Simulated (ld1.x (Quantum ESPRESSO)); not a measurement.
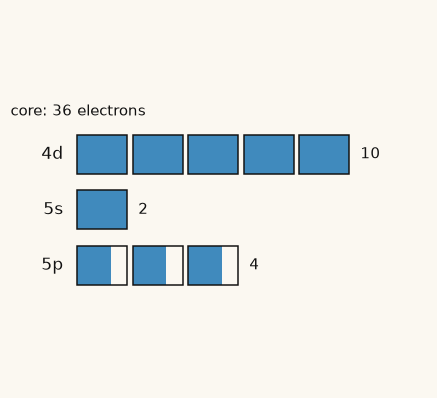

Figure 1. The valence shells of the reference configuration: a box for each of the 2l + 1 orbitals, shaded by the share of the shell that is filled, with the electron count at the right.

**Run report: Te, pseudopotential generation**

- system: tellurium (Te, Z = 52), core [Kr], reference valence 4d10 5s2 5p4, valence charge 16.
- method: ultrasoft potential, BLYP, scalar-relativistic, made with ld1.x (Quantum ESPRESSO) 7.5

## Input
```
 &input
   title='Te', zed=52., rel=1, dft='BLYP', iswitch=3,
   config='[Kr] 4d10 5s2 5p4',
   nld=3, rlderiv=1.95, eminld=-5.0, emaxld=5.0, deld=0.02
 /
 &inputp
   pseudotype=3, tm=.true., lloc=-2, rcloc=1.55,
   nlcc=.true.,
   which_augfun='PSQ', rmatch_augfun=0.65,
   file_pseudopw='Te.UPF', file_wfcaegen='ae.wfc', file_wfcncgen='nc.wfc', file_beta='beta', file_chi='chi', file_wfcusgen='us.wfc'
 /
6
5S  1  0   2.00   0.00  1.20  1.55  0.0
5S  1  0   0.00  -0.05  1.20  1.55  0.0
5P  2  1   4.00   0.00  1.55  1.80  0.0
5P  2  1   0.00  -0.10  1.55  1.80  0.0
4D  3  2  10.00   0.00  0.70  0.95  0.0
4D  3  2   0.00  -2.25  0.70  0.95  0.0
 &test
   configts(1)='4d10 5s2 5p4'
 /
```

Hardware: 1 CPU thread, shared host.

Launched with:
```bash
ld1.x < Te.in > Te.out
```

## Output
```
     Program LD1 v.7.5
     --------------------------- All-electron run ----------------------------

     Te
     scalar relativistic calculation

     atomic number is 52.00
     dft =BLYP   lsd =0 sic =0 latt =0  beta=0.20 tr2=1.0E-14
     Exchange-correlation= BLYP
                           (   1   3   1   3   0   0   0)
     mesh =1245 r(mesh) =  99.36066 a.u. xmin = -7.00 dx = 0.01250
     1 Ry =  13.60569312 eV, c = 137.03599908

     n l     nl                  e(Ry)          e(Ha)          e(eV)
     1 0     1S 1( 2.00)     -2325.0500     -1162.5250    -31633.9173
     2 0     2S 1( 2.00)      -356.5376      -178.2688     -4850.9414
     2 1     2P 1( 6.00)      -320.0809      -160.0405     -4354.9228
     3 0     3S 1( 2.00)       -70.9223       -35.4612      -964.9471
     3 1     3P 1( 6.00)       -59.0747       -29.5374      -803.7526
     4 0     4S 1( 2.00)       -12.0598        -6.0299      -164.0818
     4 1     4P 1( 6.00)        -8.3875        -4.1938      -114.1181
     3 2     3D 1(10.00)       -41.1554       -20.5777      -559.9477
     4 2     4D 1(10.00)        -3.0446        -1.5223       -41.4234
     5 0     5S 1( 2.00)        -1.1020        -0.5510       -14.9938
     5 1     5P 1( 4.00)        -0.4260        -0.2130        -5.7954

     final scf error:  8.6E-15 reached in  29 iterations

     Etot =  -13590.281823 Ry,   -6795.140911 Ha, -184905.203933 eV

     Ekin =   14240.123653 Ry,    7120.061827 Ha,  193746.752460 eV
     Encl =  -32874.346157 Ry,  -16437.173079 Ha, -447278.265437 eV
     Eh   =    5396.280373 Ry,    2698.140187 Ha,   73420.134766 eV
     Exc  =    -352.339692 Ry,    -176.169846 Ha,   -4793.825722 eV

     normalization and overlap integrals

     s(1S/1S) =  1.000000  <r> =   0.0278  <r2> =    0.0010  r(max) =   0.0178
     s(2S/2S) =  1.000000  <r> =   0.1198  <r2> =    0.0169  r(max) =   0.1014
     s(2P/2P) =  1.000000  <r> =   0.1047  <r2> =    0.0134  r(max) =   0.0810
     s(3S/3S) =  1.000000  <r> =   0.3222  <r2> =    0.1187  r(max) =   0.2934
     s(3P/3P) =  1.000000  <r> =   0.3203  <r2> =    0.1190  r(max) =   0.2861
     s(4S/4S) =  1.000000  <r> =   0.7645  <r2> =    0.6607  r(max) =   0.7038
     s(4P/4P) =  1.000000  <r> =   0.8211  <r2> =    0.7691  r(max) =   0.7399
     s(3D/3D) =  1.000000  <r> =   0.2968  <r2> =    0.1044  r(max) =   0.2372
     s(4D/4D) =  1.000000  <r> =   0.9726  <r2> =    1.1130  r(max) =   0.8076
     s(5S/5S) =  1.000000  <r> =   2.0803  <r2> =    4.9220  r(max) =   1.7972
     s(5P/5P) =  1.000000  <r> =   2.6831  <r2> =    8.3818  r(max) =   2.1679

     ------------------------ End of All-electron run ------------------------

     --------------------- Generating US pseudopotential ---------------------

      Generating local potential from pseudized AE potential:
      Matching radius rcloc =   1.5500
      Enforcing V''(0)=0 (lloc=-2)

      Local pseudo, rcloc= 1.566 Estimated cut-off energy=    13.06 Ry

      Computing core charge for nlcc:

       r > 0.58 : true rho core
       r < 0.58 : rho core = a sin(br)/r    a=  32.70  b=   3.72

      Integrated core pseudo-charge :  11.92
      Wfc-us  5S rcutus= 1.566  Estimated cut-off energy=    16.89 Ry
      Wfc-us  5S rcutus= 1.566  Estimated cut-off energy=    18.06 Ry
      Wfc-us  5P rcutus= 1.820  Estimated cut-off energy=    21.63 Ry
      Wfc-us  5P rcutus= 1.820  Estimated cut-off energy=    22.01 Ry
      Wfc-us  4D rcutus= 0.950  Estimated cut-off energy=   125.75 Ry
      Wfc-us  4D rcutus= 0.950  Estimated cut-off energy=   127.59 Ry

     Q pseudized with Bessel functions
     Expected ecutrho=     893.8876 due to l1=  2   l2=  2

       Warning: n=1, l=0 expected 0 nodes, found 1
       Setting wfc to zero for this iteration
       (This warning will only be printed once per wavefunction)

       Zero norm: self consistency problem; state:  2 (l=  0, j=0.0)

     ------------------- End of pseudopotential generation -------------------

     --------------------------- All-electron run ----------------------------

     Te
     scalar relativistic calculation

     atomic number is 52.00
     dft =BLYP   lsd =0 sic =0 latt =0  beta=0.20 tr2=1.0E-14
     Exchange-correlation= BLYP
                           (   1   3   1   3   0   0   0)
     mesh =1245 r(mesh) =  99.36066 a.u. xmin = -7.00 dx = 0.01250
     1 Ry =  13.60569312 eV, c = 137.03599908

     n l     nl                  e(Ry)          e(Ha)          e(eV)
     1 0     1S 1( 2.00)     -2325.0500     -1162.5250    -31633.9173
     2 0     2S 1( 2.00)      -356.5376      -178.2688     -4850.9414
     2 1     2P 1( 6.00)      -320.0809      -160.0405     -4354.9228
     3 0     3S 1( 2.00)       -70.9223       -35.4612      -964.9471
     3 1     3P 1( 6.00)       -59.0747       -29.5374      -803.7526
     4 0     4S 1( 2.00)       -12.0598        -6.0299      -164.0818
     4 1     4P 1( 6.00)        -8.3875        -4.1938      -114.1181
     3 2     3D 1(10.00)       -41.1554       -20.5777      -559.9477
     4 2     4D 1(10.00)        -3.0446        -1.5223       -41.4234
     5 0     5S 1( 2.00)        -1.1020        -0.5510       -14.9938
     5 1     5P 1( 4.00)        -0.4260        -0.2130        -5.7954

     final scf error:  8.6E-15 reached in  29 iterations

     Etot =  -13590.281823 Ry,   -6795.140911 Ha, -184905.203933 eV

     Ekin =   14240.123653 Ry,    7120.061827 Ha,  193746.752460 eV
     Encl =  -32874.346157 Ry,  -16437.173079 Ha, -447278.265437 eV
     Eh   =    5396.280373 Ry,    2698.140187 Ha,   73420.134766 eV
     Exc  =    -352.339692 Ry,    -176.169846 Ha,   -4793.825722 eV

     normalization and overlap integrals

     s(1S/1S) =  1.000000  <r> =   0.0278  <r2> =    0.0010  r(max) =   0.0178
     s(2S/2S) =  1.000000  <r> =   0.1198  <r2> =    0.0169  r(max) =   0.1014
     s(2P/2P) =  1.000000  <r> =   0.1047  <r2> =    0.0134  r(max) =   0.0810
     s(3S/3S) =  1.000000  <r> =   0.3222  <r2> =    0.1187  r(max) =   0.2934
     s(3P/3P) =  1.000000  <r> =   0.3203  <r2> =    0.1190  r(max) =   0.2861
     s(4S/4S) =  1.000000  <r> =   0.7645  <r2> =    0.6607  r(max) =   0.7038
     s(4P/4P) =  1.000000  <r> =   0.8211  <r2> =    0.7691  r(max) =   0.7399
     s(3D/3D) =  1.000000  <r> =   0.2968  <r2> =    0.1044  r(max) =   0.2372
     s(4D/4D) =  1.000000  <r> =   0.9726  <r2> =    1.1130  r(max) =   0.8076
     s(5S/5S) =  1.000000  <r> =   2.0803  <r2> =    4.9220  r(max) =   1.7972
     s(5P/5P) =  1.000000  <r> =   2.6831  <r2> =    8.3818  r(max) =   2.1679

     ------------------------ End of All-electron run ------------------------

     Computing logarithmic derivative in   1.94941
       Zero norm: self consistency problem; state:  2 (l=  0, j=0.0)

       Warning: n=3, l=2 expected 0 nodes, found 1
       Setting wfc to zero for this iteration
       (This warning will only be printed once per wavefunction)

       Zero norm: self consistency problem; state:  2 (l=  0, j=0.0)
       Zero norm: self consistency problem; state:  2 (l=  0, j=0.0)
       Zero norm: self consistency problem; state:  1 (l=  2, j=0.0)
       Zero norm: self consistency problem; state:  2 (l=  0, j=0.0)

 %%%%%%%%%%%%%%%%%%%%%%%%%%%%%%%%%%%%%%%%%%%%%%%%%%%%%%%%%%%%%%%%%%%%%%%%%%%%%%
     Error in routine chargeps (1):
     negative rho
 %%%%%%%%%%%%%%%%%%%%%%%%%%%%%%%%%%%%%%%%%%%%%%%%%%%%%%%%%%%%%%%%%%%%%%%%%%%%%%

     stopping ...
```

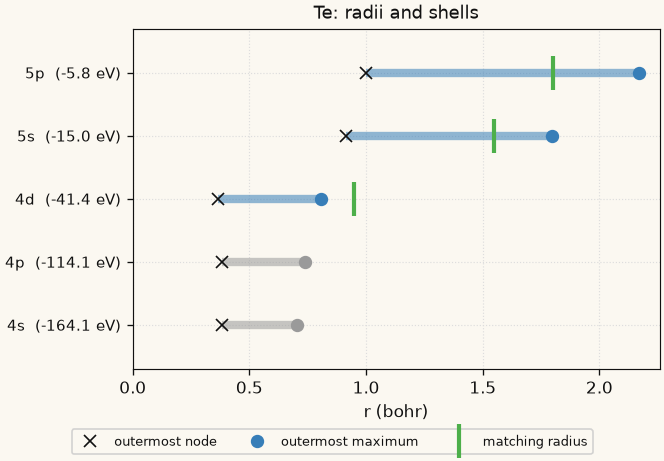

Figure 2. Outer shells of the all-electron reference atom: each bar runs from the outermost node (or the nucleus) to the outermost maximum of u(r); the tick is the radius chosen for the pseudo-wave. Shells without a tick have no pseudo-wave of their own. Levels, nodes and maxima are from ld1.x, scalar-relativistic.

- Radii against the shells: 4d: 0.95 bohr, outside the maximum; 5s: 1.55 bohr, between node and maximum; 5p: 1.80 bohr, between node and maximum.

## Outcome

| quantity | value |
| --- | --- |
| outcome | ended with an error |
| wall time | 1.3 s |

## Diagnosis

The generator stopped with the message “chargeps: negative rho”. In words: the spherical valence density built from the smooth waves and the augmentation charge turned negative at some radius.
